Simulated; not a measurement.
# 2H-WS2 bilayer (2H stacking) in a perpendicular field, part 3 of 3

Wanted: the out-of-plane response of the 2H-WS2 bilayer (2H stacking). A positive field points along +c.

Plane-wave DFT, PBE-D3(BJ), built-in PAW.

So far. Step 10 (Atoms held, field 0.3 V/Å): The dipole is 0.147 e·Å, and the gap 1.293 eV.

### Step 11. Single point, field -0.3 V/Å

input.yaml reads:

```yaml
crystal:
  lattice:
    - [3.1567944301, 0.0, 0.0]
    - [-1.5783972151, 2.733864171, 0.0]
    - [0.0, 0.0, 27.2343582504]
  atoms:
    - { symbol: S, position: [0.3333333333, 0.6666666667, 0.3304649192] }
    - { symbol: W, position: [0.0, 0.0, 0.3883523795] }
    - { symbol: S, position: [0.3333333333, 0.6666666667, 0.4461693152] }
    - { symbol: S, position: [0.0, 0.0, 0.5538306848] }
    - { symbol: W, position: [0.3333333333, 0.6666666667, 0.6116476205] }
    - { symbol: S, position: [0.0, 0.0, 0.6695350808] }
kpoints:
  mp_grid: { grid: [18, 18, 1] }
  band_path:
    path: [[0, 0, 0], [0.5, 0, 0], [0.33333333, 0.33333333, 0], [0, 0, 0]]
    npoints: 16
hamiltonian:
  xc: pbe
  dispersion: d3bj
scf:
  occupations: { method: fermi_dirac, width: 0.02585 }
  convergence: { dr2_threshold: 1.0e-10 }
efield:
  axis: 3
  dipole_correction: true
  ramp_position: 0.9515
  ramp_width: 0.0971
  amplitude: -0.3
output:
  write_potential: true
  write_density: true
  volumetric_format: npy
```

Command:

```bash
$ dft run input.yaml --threads 2 --pin off --max-ram 4096MiB --backend cpu --events-out ev --progress --plain --runs-dir out
```

Numbers of over 12 decimals in the logs are rounded to 6 here.

The program printed:

```text
[...]
Crystal: 6 atoms, lattice volume = 235.039 Å³
Basis set: ecut = 420 eV, 4531 PW (Γ)
Bands: 32, of which v1, the nominal top of the filled ones, is band 26 counted from 1 (25 counted from 0)
Symmetry: 6 space group operations
k-points: 37 of 324 (time reversal used)
[...]
k-point 0: bands = [... 22 lower, 0.4794, 0.4794, 1.5680, 2.3539, 4.7044, 4.7044, 4.8189, 4.8189, ... 2 higher]
  k-point 1: bands = [... 22 lower, 0.3937, 0.6576, 1.5620, 2.2827, 4.6479, 4.7179, 4.7706, 4.8026, ... 2 higher]
  k-point 2: bands = [... 22 lower, 0.3571, 0.7840, 1.5161, 2.0591, 4.4131, 4.5879, 4.6434, 4.7663, ... 2 higher]
  k-point 36: bands = [... 22 lower, -0.5991, -0.3605, 1.7470, 2.0502, 3.6991, 3.9777, 4.8024, 5.5335, ... 2 higher]
[key lines of the parts left out:]
SCF converged after 14 iterations
Free energy (F): -24385.028307 eV
Fermi energy:    2.978886 eV
Dipole field:    D = -0.113199 V/Å  (p = -0.147035 e·Å, saw-weighted, corrected)
```

It took 48 s on 2 threads of Intel Xeon at 2.50GHz (Skylake/Cascade Lake), shared host; peak memory 0.62 GiB; 93 s of CPU time.

The dipole is -0.147 e·Å, and the gap 1.293 eV.

### Step 12. Atoms held, field 0.4 V/Å

input.yaml, as its differences from that of step 11:

```diff
@@ -26,5 +26,5 @@
   dipole_correction: true
-  ramp_position: 0.9515
-  ramp_width: 0.0971
-  amplitude: -0.3
+  ramp_position: 0.9174
+  ramp_width: 0.1652
+  amplitude: 0.4
 output:
```

The program printed:

```text
[...]
Crystal: 6 atoms, lattice volume = 235.039 Å³
Basis set: ecut = 420 eV, 4531 PW (Γ)
Bands: 32, of which v1, the nominal top of the filled ones, is band 26 counted from 1 (25 counted from 0)
Symmetry: 6 space group operations
k-points: 37 of 324 (time reversal used)
[...]
k-point 0: bands = [... 22 lower, 0.5230, 0.5230, 1.5554, 2.3673, 4.6551, 4.6551, 4.7747, 4.7747, ... 2 higher]
  k-point 1: bands = [... 22 lower, 0.4372, 0.6834, 1.5495, 2.2971, 4.5942, 4.6723, 4.7240, 4.7555, ... 2 higher]
  k-point 2: bands = [... 22 lower, 0.3294, 0.8017, 1.5002, 2.0784, 4.3605, 4.5497, 4.5981, 4.8064, ... 2 higher]
  k-point 36: bands = [... 22 lower, -0.6333, -0.3191, 1.7011, 2.0907, 3.6504, 4.0213, 4.7795, 5.5503, ... 2 higher]
[key lines of the parts left out:]
SCF converged after 14 iterations
Free energy (F): -24385.045464 eV
Fermi energy:    2.970729 eV
Dipole field:    D = 0.150987 V/Å  (p = 0.196118 e·Å, saw-weighted, corrected)
```

The job ended after 52 s (2 threads; peak memory 0.63 GiB; 1.7 min of CPU time).

The dipole is 0.196 e·Å, and the gap 1.250 eV.

### Step 13. Atoms held, field -0.4 V/Å

input.yaml, as its differences from that of step 12:

```diff
@@ -28,3 +28,3 @@
   ramp_width: 0.1652
-  amplitude: 0.4
+  amplitude: -0.4
 output:
```

The program printed:

```text
[...]
Crystal: 6 atoms, lattice volume = 235.039 Å³
Basis set: ecut = 420 eV, 4531 PW (Γ)
Bands: 32, of which v1, the nominal top of the filled ones, is band 26 counted from 1 (25 counted from 0)
Symmetry: 6 space group operations
k-points: 37 of 324 (time reversal used)
[...]
k-point 0: bands = [... 22 lower, 0.5230, 0.5230, 1.5554, 2.3673, 4.6551, 4.6551, 4.7747, 4.7747, ... 2 higher]
  k-point 1: bands = [... 22 lower, 0.4372, 0.6834, 1.5495, 2.2971, 4.5943, 4.6723, 4.7240, 4.7555, ... 2 higher]
  k-point 2: bands = [... 22 lower, 0.3294, 0.8017, 1.5002, 2.0784, 4.3605, 4.5497, 4.5981, 4.8064, ... 2 higher]
  k-point 36: bands = [... 22 lower, -0.6333, -0.3191, 1.7011, 2.0907, 3.6504, 4.0213, 4.7795, 5.5503, ... 2 higher]
[key lines of the parts left out:]
SCF converged after 15 iterations
Free energy (F): -24385.045464 eV
Fermi energy:    2.970728 eV
Dipole field:    D = -0.150980 V/Å  (p = -0.196109 e·Å, saw-weighted, corrected)
```

It took 53 s on 2 threads; peak memory 0.63 GiB; 1.7 min of CPU time.

The dipole is -0.196 e·Å, and the gap 1.250 eV.

### Step 14. Response, atoms held

This step: plane-wave DFT, PBE-D3(BJ), built-in PAW; response to a field along the normal, atoms held.

The dipoles give the slope, and the difference of two potentials shows where the field is screened.

Numbers from this step:

| Item | Value |
| --- | --- |
| equivalent conductor thickness p/(ε₀AE) | 10.27 Å |
| distance between the outer atoms | 9.234 Å |

The dipole of the cell by applied field:

```
applied field (V/Å)  dipole of the cell (e·Å)
             -0.400                    -0.196
             -0.300                    -0.147
             -0.200                   -0.0980
             -0.100                   -0.0490
             -0.050                   -0.0245
              0.000                   -2.1e-7
              0.050                    0.0245
              0.100                    0.0490
              0.200                    0.0980
              0.300                     0.147
              0.400                     0.196
```

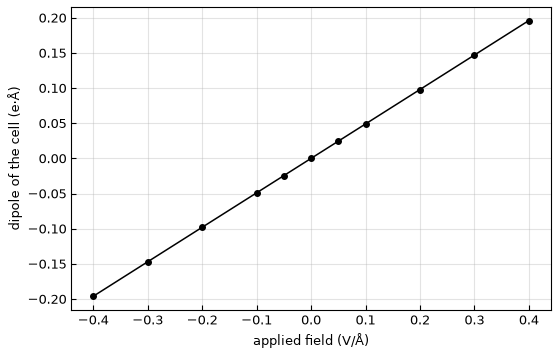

Dipole of the cell against applied field.

Local field over the applied field, running mean. From the potentials at -0.05 and 0.05 V/Å; running mean over 2.8 Å. Local field over applied field against z:

```
z (Å)  local field over applied field
    6                           0.965
    8                           0.494
   10                          0.0600
   12                           0.130
   14                           0.270
   16                          0.0605
   18                           0.147
   20                           0.737
   22                           0.993
```

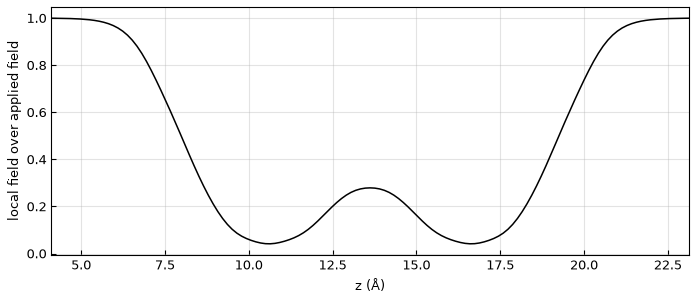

Local field over applied field against z.

The induced electron density oscillates, so the rows of the table below give means over windows of 3.12 Å about each position, cut where the curve ends. Its maxima inside the range that stand out by 2 % of the span (Å: e/Å³ per V/Å): 8.1: 0.00363, 11.2: 4.2e-4, 14.3: 0.00225, 17.3: 5.7e-4. Its minima: 9.9: -5.7e-4, 12.9: -0.00225, 16.0: -4.2e-4, 19.1: -0.00363.

Electrons, planar mean, per unit field. Table of induced electron density by z; means over each step:

```
z (Å)  induced electron density (e/Å³ per V/Å)
 5.67                                   2.5e-4
 8.79                                  0.00140
11.91                                  -6.8e-4
15.03                                   6.8e-4
18.15                                 -0.00123
21.27                                  -4.3e-4
```

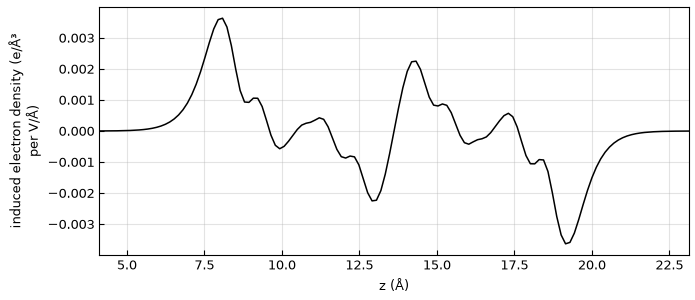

Induced electron density against z.

The smaller of the gaps on the path and on the k-mesh, counted as 0 under 0.03 eV. Table of gap by applied field:

```
applied field (V/Å)  gap (eV)
             -0.400      1.25
             -0.300      1.29
             -0.200      1.32
             -0.100      1.35
             -0.050      1.35
              0.000      1.35
              0.050      1.35
              0.100      1.35
              0.200      1.32
              0.300      1.29
              0.400      1.25
```

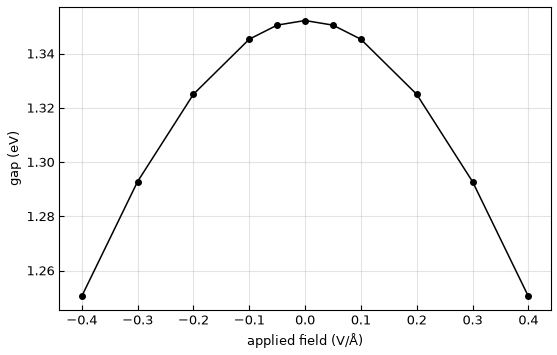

Gap, plotted against applied field.

By hand: between -0.05 and 0.05 V/Å the dipole changes by 0.04899 e·Å, a slope of 0.4899 e·Å²/V. A perfect conductor of thickness t has p = ε₀AEt, so t = 180.95 × 0.4899 / 8.630 = 10.27 Å (e/ε₀ = 180.95 V·Å, A in Å²).

The induced dipole is that of a conductor 10.27 Å thick.

### Step 15. Results

| Property | Result |
| --- | --- |
| gap without field | 1.35 eV |
| ionisation energy, upper face | 5.27 eV |
| electron affinity, upper face | 3.91 eV |
| equivalent conductor thickness, atoms held | 10.3 Å |

In words: The induced dipole equals that of a perfect conductor 10.27 Å thick, while the outer atoms lie 9.23 Å apart; an out-of-plane ε follows only once a thickness t is chosen, by 1 − 1/ε = 10.27 Å / t. The gap goes from 1.35 eV to 1.25 eV at -0.4 V/Å. With the field reversed the gap is 1.25 eV at 0.4 V/Å. Semilocal functionals give gaps that are too small, and excitons are not included. Spin-orbit coupling is left out, which matters for the bands of elements this heavy.

[Logs are printed without paths, hosts, clocks, repeated set-up lines and the standing remarks that a program may print on its own settings, such as how far it seeks lower states.]

[Hosts, paths, dates, database ids (printed as entryN), source tags and the programs' standing remarks are cut or masked in the printed files.]

[Maps of the electrostatic potential energy from the program leave out the sawtooth potential of an applied field or a dipole correction, so their vacuum need not be flat; planar profiles and work functions include it.]
